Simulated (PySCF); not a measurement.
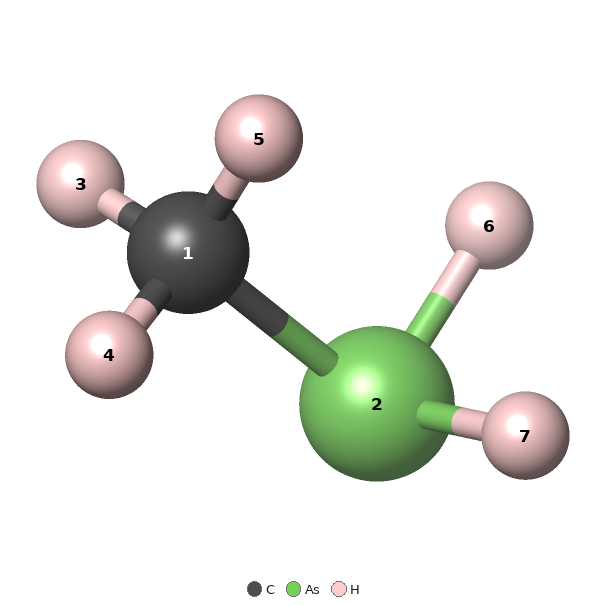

Atoms carry their numbers in the input. The computed structure is the end point of a PBE0-D3(BJ)/def2-SVP optimisation. No frequency run is at hand to confirm it as a minimum.

Which atoms are bonded, and how long are the bonds?

```csv
bond,length (Å),order
C1–As2,1.973,single
C1–H3,1.099,single
C1–H4,1.099,single
C1–H5,1.097,single
As2–H6,1.527,single
As2–H7,1.527,single
```

The PBE0-D3(BJ)/def2-SVP geometry optimisation behind this (7 atoms in its input) needed 6 s of wall time on one thread (processor not recorded).
